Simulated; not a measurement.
# Ga on Al(111): molecular dynamics

Aim: see how the atoms of the slab or sheet move when hot. The start is relaxed first. Runs: 140 steps of 3 fs under a Langevin thermostat at 500 K; 230 steps of 3 fs under a Nosé-Hoover thermostat at 750 K. The slab cell is 2×2, 3 layers thick, and the adsorbate is set down on it by hand.

Program: an electronic-structure code. Level of theory: DFT LDA, plane waves, PAW, scalar-relativistic, no spin polarisation. These are calculated values, not measurements.

### Step 1. The system as given

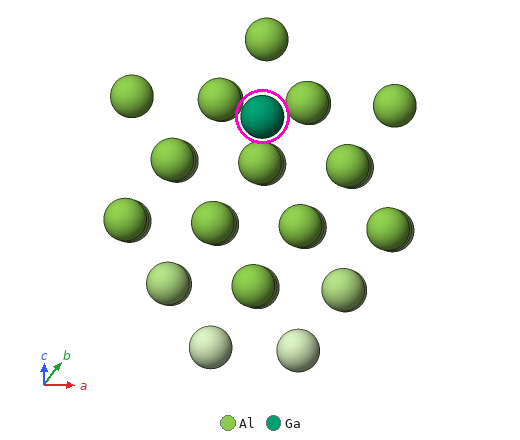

Start, viewed from above, slightly tilted; aluminium green, gallium teal. Each atom of the cell is drawn once, at one copy chosen for all pictures, so bonds across the cell's faces may be missing, with copies of the slab's atoms added to fill out the patch; deeper layers are paler. Ringed: Ga13.

Structure file:

```
Al Ga
1.0
     5.72757    0.00000    0.00000
     2.86378    4.96022    0.00000
     0.00000    0.00000   17.67654
Al Ga
12 1
Direct
  0.16667 0.16667 0.05657
  0.66667 0.16667 0.05657
  0.16667 0.66667 0.05657
  0.66667 0.66667 0.05657
  0.83333 0.33333 0.18885
  0.33333 0.33333 0.18885
  0.83333 0.83333 0.18885
  0.33333 0.83333 0.18885
  0.00000 0.00000 0.32113
  0.50000 0.00000 0.32113
  0.00000 0.50000 0.32113
  0.50000 0.50000 0.32113
  0.50666 0.51257 0.46143
```

### Step 2. Relaxing the start

File input.yaml:

```yaml
accuracy: low
crystal:
  lattice:
    - [5.727565, 0.0, 0.0]
    - [2.863782, 4.960217, 0.0]
    - [0.0, 0.0, 17.676537]
  atoms:
    - { symbol: Al, position: [0.1666667, 0.1666667, 0.0565722] }
    - { symbol: Al, position: [0.6666667, 0.1666667, 0.0565722] }
    - { symbol: Al, position: [0.1666667, 0.6666667, 0.0565722] }
    - { symbol: Al, position: [0.6666667, 0.6666667, 0.0565722] }
    - { symbol: Al, position: [-0.1666667, 0.3333333, 0.1888531] }
    - { symbol: Al, position: [0.3333333, 0.3333333, 0.1888531] }
    - { symbol: Al, position: [-0.1666667, 0.8333333, 0.1888531] }
    - { symbol: Al, position: [0.3333333, 0.8333333, 0.1888531] }
    - { symbol: Al, position: [0.0, 0.0, 0.321134] }
    - { symbol: Al, position: [0.5, 0.0, 0.321134] }
    - { symbol: Al, position: [0.0, 0.5, 0.321134] }
    - { symbol: Al, position: [0.5, 0.5, 0.321134] }
    - { symbol: Ga, position: [0.5066559, 0.5125691, 0.461433] }
basis:
  ecutwfc: 420.0
kpoints:
  mp_grid: { grid: [3, 3, 1] }
hamiltonian:
  xc: lda
  pseudopotentials: { kind: paw, paw: { folder: soft_1 } }
scf:
  occupations: { method: fermi_dirac, width: 0.05 }
  lower_state_search: "off"
relax:
  f_tol: 0.08
  max_steps: 25
  adjacent_minimum: "off"
  constraints: [{ sites: [0, 1, 2, 3] }]
output:
  write_density: true
  write_potential: true
  elf: true
  volumetric_format: npy
```

Command:

```
> dft run input.yaml --threads 1 --pin off --max-ram 3072MiB --backend cpu --events-out ev --progress --plain --runs-dir out
```

Standard output, cut to the lines that bear on the results:

```text
Warning: <dir> the record states the generating functional pbe (its physics header spells it `PBE`), which answers neither for hamiltonian.xc's functional nor for the lda family's — results may be inconsistent (PPs are generated against a specific XC)
[...]
Warning: RAYON_NUM_THREADS=1 ignored (pool sized by the plan → 1); use --threads N
[...]
Pseudopotentials: kind: paw
Pseudopotential: Al, paw, valence charge 3, recommended cutoff 420 eV (normal), <dir>
Pseudopotential: Ga, paw, valence charge 13, recommended cutoff 420 eV (normal), <dir>
Functional definition: SPW92
[...]
Crystal: 13 atoms, lattice volume = 502.190 Å³
Basis set: ecut = 420 eV, 9851 PW (Γ)
Bands: 38, of which v1, the nominal top of the filled ones, is band 25 counted from 1 (24 counted from 0)
Symmetry: 1 space group operations
Space group: P1 (ITA 1), of the structure as read, at distance tolerance 7.9e-5 Å
k-points: 5 of 9 (time reversal used)
[...]
SCF iter   1: F=—  HF=-9860.566084 eV  |F-HF|=—  |Δ(HF+E_count)|=         —  Δρ=1.90e-2  dr2=2.06e1  ethr=3.10e-3  ⟨swp⟩=10.4  Hψ=1105  notcnv=0
[...]
relax step   1: F+E_penalty+E_count = -9857.39554934 eV  Δ(F+E_penalty+E_count) = +0.000e0 eV  max|allowed force component| = 9.600e-1 eV/Å  Δτ_max = 0.0000 Å  (8 SCF iters, dr2 threshold 1.00e-4 eV, accepted)
[...]
relax step   5: F+E_penalty+E_count = -9857.76788880 eV  Δ(F+E_penalty+E_count) = -7.846e-2 eV  max|allowed force component| = 2.727e-1 eV/Å  Δτ_max = 0.1951 Å  (5 SCF iters, dr2 threshold 2.45e-5 eV, accepted)
[...]
relax step   6: F+E_penalty+E_count = -9857.85889087 eV  Δ(F+E_penalty+E_count) = -9.100e-2 eV  max|allowed force component| = 2.564e-1 eV/Å  Δτ_max = 0.1941 Å  (5 SCF iters, dr2 threshold 7.44e-5 eV, accepted)
```

### Step 3. More of the same log: start relaxed

The log, continued:

```text
preconditioner: auto → LDOS  [metal: Δε(μ)=0.109 eV  Ē_g=8.374 eV  σ=0.050 eV  W_gap=0.40  n_scr=52 (ndim 8)  ℏωp=11.6 eV  f_vac=0.413  D(μ)=6.92/eV (n_scr^D=38)  β→1.0]
relax step   7: F+E_penalty+E_count = -9857.94117249 eV  Δ(F+E_penalty+E_count) = -8.228e-2 eV  max|allowed force component| = 1.827e-1 eV/Å  Δτ_max = 0.1951 Å  (5 SCF iters, dr2 threshold 5.81e-5 eV, accepted)
preconditioner: auto → LDOS  [metal: Δε(μ)=0.098 eV  Ē_g=8.365 eV  σ=0.050 eV  W_gap=0.41  n_scr=52 (ndim 8)  ℏωp=11.6 eV  f_vac=0.414  D(μ)=7.50/eV (n_scr^D=38)  β→1.0]
relax step   8: F+E_penalty+E_count = -9857.99447858 eV  Δ(F+E_penalty+E_count) = -5.331e-2 eV  max|allowed force component| = 8.818e-2 eV/Å  Δτ_max = 0.1965 Å  (5 SCF iters, dr2 threshold 1.69e-5 eV, accepted)
preconditioner: auto → LDOS  [metal: Δε(μ)=0.104 eV  Ē_g=8.370 eV  σ=0.050 eV  W_gap=0.47  n_scr=52 (ndim 8)  ℏωp=11.6 eV  f_vac=0.416  D(μ)=7.89/eV (n_scr^D=50)  β→1.0]
relax step   9: F+E_penalty+E_count = -9858.02102064 eV  Δ(F+E_penalty+E_count) = -2.654e-2 eV  max|allowed force component| = 3.502e-2 eV/Å  Δτ_max = 0.2000 Å  (8 SCF iters, accepted)
preconditioner: auto → LDOS  [metal: Δε(μ)=0.076 eV  Ē_g=8.375 eV  σ=0.050 eV  W_gap=0.36  n_scr=52 (ndim 8)  ℏωp=11.6 eV  f_vac=0.416  D(μ)=8.55/eV (n_scr^D=50)  β→1.0]
relax step  10: F+E_penalty+E_count = -9858.02600631 eV  Δ(F+E_penalty+E_count) = -4.986e-3 eV  max|allowed force component| = 2.312e-2 eV/Å  Δτ_max = 0.1244 Å  (7 SCF iters, accepted)
preconditioner: auto → LDOS  [metal: Δε(μ)=0.068 eV  Ē_g=8.374 eV  σ=0.050 eV  W_gap=0.33  n_scr=52 (ndim 8)  ℏωp=11.6 eV  f_vac=0.417  D(μ)=8.75/eV (n_scr^D=50)  β→1.0]
relax step  11: F+E_penalty+E_count = -9858.02714965 eV  Δ(F+E_penalty+E_count) = -1.143e-3 eV  max|allowed force component| = 4.508e-2 eV/Å  Δτ_max = 0.0677 Å  (7 SCF iters, accepted)
preconditioner: auto → LDOS  [metal: Δε(μ)=0.054 eV  Ē_g=8.383 eV  σ=0.050 eV  W_gap=0.26  n_scr=52 (ndim 8)  ℏωp=11.6 eV  f_vac=0.417  D(μ)=9.05/eV (n_scr^D=52)  β→1.0]
relax step  12: F+E_penalty+E_count = -9858.03012384 eV  Δ(F+E_penalty+E_count) = -2.974e-3 eV  max|allowed force component| = 3.809e-2 eV/Å  Δτ_max = 0.1298 Å  (7 SCF iters, accepted)
NSCF: frozen V_eff on 5 k-points
the band table was solved once a step of the walk had ended and its energy, with any forces and stress, was formed, with the checks that follow a solve (1356 applications of the Hamiltonian). They found nothing against the state; the energy, forces and stress were not computed again (output.eigenvalues in the input reference)
WARN: The output density's exchange-correlation potential varies sharply where the density is thin. Do not read a vacuum level from v_tot or v_xc, or from such a field of the output density. On a cell that repeats whose density bears no net charge and no dipole along the vacuum's axis use v_es (v_loc + v_h of the components); under efield.dipole_correction with no amplitude use v_es + v_field, which holds any external_charges[].barrier, or the levels of the report's work_function block, which leave it out; under a non-zero efield.amplitude the vacuum is tilted and has no level; on a cell that repeats and bears such a dipole with no correction it is tilted too, and efield.dipole_correction with no amplitude gives each side of its ramp a level where efield: is served; in a cell that repeats whose density bears a net charge (total_charge, or a fill off its count) it is curved and has none; of a slab under crystal.periodic whose density bears no net charge use v_es, which has a level on each side, short of where the two are joined; of another it falls or rises all the way out and has none; of a slab beside external_charges read slab_vacuum_level instead, which it has where they leave it neutral. The grid or the basis barely resolves most such structure, and the values can differ between equally converged runs; as a rule a tighter scf.convergence.dr2_threshold does not remove it. Where the density itself ripples (under the LDA too) a higher basis.ecutwfc lessens it. The files hold the spikes' plane waves up to the density's cutoff. Files: v_tot_of_output_density and the like, and their columns of v_z.tsv (output.write_potential); v_xc_of_output_density and the like, and their columns of v_comp_z.tsv (output.write_potential_components). Measured: with its Gaussian average of σ = 0.25 Å subtracted twice, the exchange-correlation potential is over 0.1 eV at 259 of the grid points where the equally averaged density (valence and model cores) is under 1e-3 e/Å³, and 0.216 eV at the most among them, at an averaged density of 3.6e-6 e/Å³. The input density's (outcome.potential() and, of a run that writes arrays, v_tot and v_xc) is over 0.1 eV, so measured, at 256 points of its own thin density, 0.216 eV at the most. See output.write_potential in the manual, Limitations
[...]
SCF converged after 7 iterations
Free energy (F): -9858.030124 eV
Harris-Foulkes:  -9858.030124 eV  (|F-HF|=2.92e-8)
Internal energy: -9857.961777 eV  (E = F + TS)
E sigma→0 (E₀):  -9857.995950 eV
Entropy (-TS):   -0.068347 eV (-5.257 meV/atom)
Fermi energy:    0.685882 eV
--- Per-component energies (eV) ---
  E_band       = -259.318586
  E_kinetic    = 370.108307
  E_local      = -7687.553392  (includes V_loc(G=0)·N_el)
  E_nonlocal   = 31.315679
  E_hartree    = 3931.753736
  E_xc         = -504.709126
  E_vxc        = -400.631110  (∫ρ·V_xc dr)
  E_paw        = -7246.990866  (= ΣΔE_a)
  E_vpaw       = -436.060963  (= ΣTr[D̂ρ^β])
  E_aug_tail   = -0.000255  (compensation charges beyond the density's cutoff)
  E_ewald      = 1245.717060
  E_core_change = 2.397080  (= ΣΔE_core)
  E_smearing   = -0.068347  (= −TS)
  E_closure    = 0.000000  (closes the sum)
  Σ components = -9858.030124   (vs F -9858.030124, Δ=0.00e0)
--- Forces (eV/Å), atoms counted from 1 ---
  atom   1  Al    -0.12070879    -0.09701312     0.03369108
  atom   2  Al     0.13240059    -0.07327081     0.03773382
  atom   3  Al     0.02762288     0.17374970     0.03688800
  atom   4  Al    -0.00428615     0.02263544    -0.08626153
  atom   5  Al    -0.00129121    -0.00298116    -0.03809118
  atom   6  Al    -0.00195757     0.00638688    -0.01003217
  atom   7  Al     0.00592005    -0.00603752    -0.02647739
  atom   8  Al    -0.01994173    -0.00221933    -0.02753485
  atom   9  Al    -0.03094606     0.00399207     0.00020963
  atom  10  Al    -0.00428973     0.00557227     0.02732312
  atom  11  Al     0.02655153    -0.00253208     0.02067417
  atom  12  Al    -0.02600159    -0.01359460     0.01478344
  atom  13  Ga     0.01691805    -0.01467878     0.01686838
  max |Σ_I F_I| component: 2.25e-4 eV/Å
--- Band table (eV; the first three rows and the last of 5) ---
  k-point 0: bands = ["-13.7660", "-13.7643", "-13.7479", "-13.7444", "-13.7423", "-9.6508", "-8.0156", "-5.9169", "-4.1142", "-3.8424", "-3.8259", "-3.7471", "-3.7362", "-3.7270", "-3.5468", "-2.3328", "-2.3101", "-2.2882", "-1.8954", "-1.8117", "-1.7869", "-1.0172", "0.0300", "0.0984", "0.3656", "0.6339", "0.6535", "0.7743", "1.9662", "2.6083", "2.6173", "2.8287", "3.4758", "3.5079", "3.6003", "4.4068", "5.1842", "5.3373"]
  k-point 1: bands = ["-13.7662", "-13.7643", "-13.7479", "-13.7443", "-13.7421", "-8.9901", "-7.3978", "-7.0128", "-5.7373", "-5.0959", "-5.0552", "-4.9641", "-3.7625", "-3.3547", "-3.1101", "-2.3876", "-1.4092", "-1.3534", "-1.0387", "-0.7578", "-0.4377", "0.2166", "0.4268", "0.4662", "0.7133", "1.5341", "1.8156", "2.0498", "2.4225", "2.4509", "2.5013", "3.0247", "3.0699", "3.3580", "4.0951", "4.1982", "4.5583", "4.7348"]
  k-point 2: bands = ["-13.7659", "-13.7646", "-13.7480", "-13.7441", "-13.7423", "-8.9906", "-7.4015", "-7.0033", "-5.7319", "-5.1173", "-5.0613", "-4.9550", "-3.7718", "-3.3499", "-3.0975", "-2.3939", "-1.4072", "-1.3450", "-1.0230", "-0.7760", "-0.4344", "0.2145", "0.4178", "0.4664", "0.7246", "1.5194", "1.8430", "2.0674", "2.4161", "2.4280", "2.5048", "3.0597", "3.0652", "3.3131", "4.0333", "4.2171", "4.5420", "4.8158"]
  k-point 4: bands = ["-13.7662", "-13.7644", "-13.7479", "-13.7442", "-13.7421", "-7.7652", "-7.6951", "-7.5785", "-6.4625", "-5.9188", "-5.8536", "-4.6271", "-3.3011", "-3.2849", "-2.1836", "-1.9166", "-1.8765", "-1.8548", "-0.7786", "-0.4490", "-0.3859", "0.0366", "0.0531", "0.4005", "1.7716", "2.0522", "2.4010", "2.7293", "2.9189", "3.1120", "3.5604", "3.5939", "3.6593", "3.8649", "3.9236", "4.2913", "4.7493", "4.8207"]
--- Relaxed structure (12 steps of the walk, 12 accepted, 0 SCFs on fresh bases) ---
  F+E_penalty+E_count = -9858.03012384 eV   max|allowed force component| = 3.809e-2 eV/Å
  atoms:
    - { symbol: Al, position: [0.16666669999999997, 0.1666667, 0.056572199999999996] }
    - { symbol: Al, position: [0.6666666999999998, 0.1666667, 0.056572199999999996] }
    - { symbol: Al, position: [0.16666669999999995, 0.6666666999999998, 0.056572199999999996] }
    - { symbol: Al, position: [0.6666666999999997, 0.6666666999999998, 0.056572199999999996] }
    - { symbol: Al, position: [-0.1642194894974589, 0.33558561259901615, 0.1858411709859364] }
    - { symbol: Al, position: [0.334407731033608, 0.33569366547245244, 0.18680369103008987] }
    - { symbol: Al, position: [-0.1643938482037669, 0.8339337543105703, 0.1855003929293834] }
    - { symbol: Al, position: [0.3396857134012484, 0.8333982321006047, 0.18551488944765812] }
    - { symbol: Al, position: [0.01242528477569297, -0.0015187897381554365, 0.3210757801316685] }
    - { symbol: Al, position: [0.5022475663196937, 0.011082517344792375, 0.31318374592089576] }
    - { symbol: Al, position: [-0.0027467621854606883, 0.5049428121498363, 0.3158751671459504] }
    - { symbol: Al, position: [0.5024644451021647, 0.4968378997369626, 0.31349914986894617] }
    - { symbol: Ga, position: [0.6345636970351844, 0.6894220066858341, 0.43137632917423346] }
```

It took 86 s on 1 thread of Arm Neoverse V2, shared host; peak memory 0.5 GiB.

The steps of the relaxation:

```
step  energy from step 1 (eV/cell)  largest force component (eV/Å)
   1                        0.0000                          0.9600
   2                       -0.1749                          0.2358
   3                       -0.2373                          0.1597
   4                       -0.2939                          0.2312
   5                       -0.3723                          0.2727
   6                       -0.4633                          0.2564
   7                       -0.5456                          0.1827
   8                       -0.5989                          0.0882
   9                       -0.6255                          0.0350
  10                       -0.6305                          0.0231
  11                       -0.6316                          0.0451
  12                       -0.6346                          0.0381
```

Step 1 is the start. 4 atoms are held fixed.

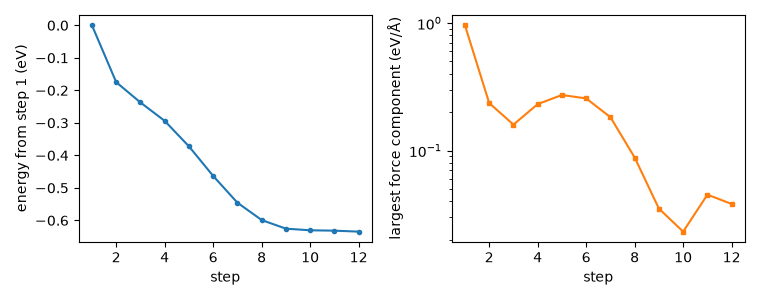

Energy and largest force along the relaxation.

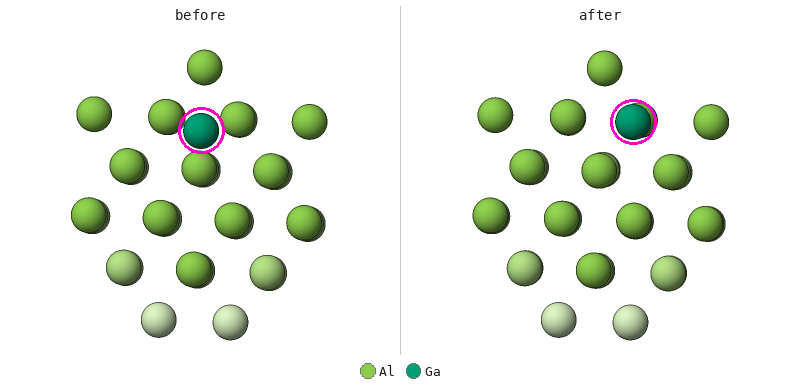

Before and after, at one scale. Each atom of the cell is drawn once, at one copy chosen for all pictures, so bonds across the cell's faces may be missing, with copies of the slab's atoms added to fill out the patch; deeper layers are paler.

The atom that moved most is Ga13, by 1.61 Å.

### Step 4. Run 1

140 steps of 3 fs under a Langevin thermostat at 500 K, from the relaxed start.

File input.yaml:

```yaml
accuracy: low
crystal:
  lattice:
    - [5.727565, 0.0, 0.0]
    - [2.863782, 4.960217, 0.0]
    - [0.0, 0.0, 17.676537]
  atoms:
    - { symbol: Al, position: [0.1666667, 0.1666667, 0.0565722] }
    - { symbol: Al, position: [0.6666667, 0.1666667, 0.0565722] }
    - { symbol: Al, position: [0.1666667, 0.6666667, 0.0565722] }
    - { symbol: Al, position: [0.6666667, 0.6666667, 0.0565722] }
    - { symbol: Al, position: [-0.16421949, 0.33558561, 0.18584117] }
    - { symbol: Al, position: [0.33440773, 0.33569367, 0.18680369] }
    - { symbol: Al, position: [-0.16439385, 0.83393375, 0.18550039] }
    - { symbol: Al, position: [0.33968571, 0.83339823, 0.18551489] }
    - { symbol: Al, position: [0.01242528, -0.00151879, 0.32107578] }
    - { symbol: Al, position: [0.50224757, 0.01108252, 0.31318375] }
    - { symbol: Al, position: [-0.00274676, 0.50494281, 0.31587517] }
    - { symbol: Al, position: [0.50246445, 0.4968379, 0.31349915] }
    - { symbol: Ga, position: [0.6345637, 0.68942201, 0.43137633] }
basis:
  ecutwfc: 420.0
kpoints:
  mp_grid: { grid: [3, 3, 1] }
hamiltonian:
  xc: lda
  pseudopotentials: { kind: paw, paw: { folder: soft_1 } }
scf:
  occupations: { method: fermi_dirac, width: 0.05 }
  lower_state_search: "off"
md:
  timestep: 3.0
  n_steps: 140
  ensemble: nvt_langevin
  temperature: 500.0
  initial_velocities: maxwell_boltzmann
  seed: 795781
  friction: 0.02
  constraints: [{ sites: [0, 1, 2, 3] }]
```

Command:

```
> dft run input.yaml --threads 1 --pin off --max-ram 3072MiB --backend cpu --events-out ev --progress --plain --runs-dir out
```

Standard output, cut to the lines that bear on the results:

```text
Warning: md: disabling space-group detection — thermal motion breaks the input geometry's symmetry, so no spatial operation reduces the k-mesh or symmetrises the density; time reversal is kept, so that k and −k are solved as one point where they differ and the mesh holds both, and exact [...]
Warning: <dir> the record states the generating functional pbe (its physics header spells it `PBE`), which answers neither for hamiltonian.xc's functional nor for the lda family's — results may be inconsistent (PPs are generated against a specific XC)
[...]
Warning: RAYON_NUM_THREADS=1 ignored (pool sized by the plan → 1); use --threads N
[...]
Pseudopotentials: kind: paw
[...]
md step     0: t =     0.00 fs  T =   500.0 K  F+E_penalty+E_count = -9858.03012387 eV  E_kin = 0.581670 eV  (12 SCF iters)
[...]
md step     8: t =    24.00 fs  T =   515.7 K  F+E_penalty+E_count = -9857.82238927 eV  E_kin = 0.599877 eV  (7 SCF iters)
[...]
md step    16: t =    48.00 fs  T =   313.7 K  F+E_penalty+E_count = -9857.60853188 eV  E_kin = 0.364913 eV  (7 SCF iters)
[...]
md step    24: t =    72.00 fs  T =   491.8 K  F+E_penalty+E_count = -9857.64581474 eV  E_kin = 0.572083 eV  (6 SCF iters)
[...]
md step    32: t =    96.00 fs  T =   559.0 K  F+E_penalty+E_count = -9857.53887658 eV  E_kin = 0.650313 eV  (7 SCF iters)
md step    33: t =    99.00 fs  T =   410.5 K  F+E_penalty+E_count = -9857.49909307 eV  E_kin = 0.477497 eV  (6 SCF iters)
md step    34: t =   102.00 fs  T =   385.8 K  F+E_penalty+E_count = -9857.47163727 eV  E_kin = 0.448767 eV  (7 SCF iters)
```

### Step 5. More of the same log: dynamics from the start

The log, continued, cut to the lines that bear on the results:

```text
md step    35: t =   105.00 fs  T =   419.0 K  F+E_penalty+E_count = -9857.44752417 eV  E_kin = 0.487478 eV  (6 SCF iters)
[...]
md step    53: t =   159.00 fs  T =   348.4 K  F+E_penalty+E_count = -9857.64747546 eV  E_kin = 0.405252 eV  (7 SCF iters)
[...]
md step    71: t =   213.00 fs  T =   416.1 K  F+E_penalty+E_count = -9857.77216314 eV  E_kin = 0.484086 eV  (6 SCF iters)
[...]
  atom   4  Al     0.11056302    -0.23031811    -0.21177993
  atom   5  Al    -0.46832546     0.39561758     0.00922812
  atom   6  Al    -0.03944222    -0.02363471    -0.10876818
  atom   7  Al    -0.47590983    -0.06555999    -0.37493012
  atom   8  Al     0.41516548    -0.05665250     0.50394158
[...]
--- Band table (eV; the first three rows and the last of 5) ---
[...]
--- MD trajectory: 140 steps, t = 0.0 → 420.0 fs ---
  final state: T = 200.3 K   F+E_penalty+E_count = -9857.27954495 eV   E_kin = 0.233047 eV
```

Run time: 13 min. Hardware: 1 thread of Arm Neoverse V2, shared host; peak memory 0.54 GiB.

(Continued in part 2 of 3.)
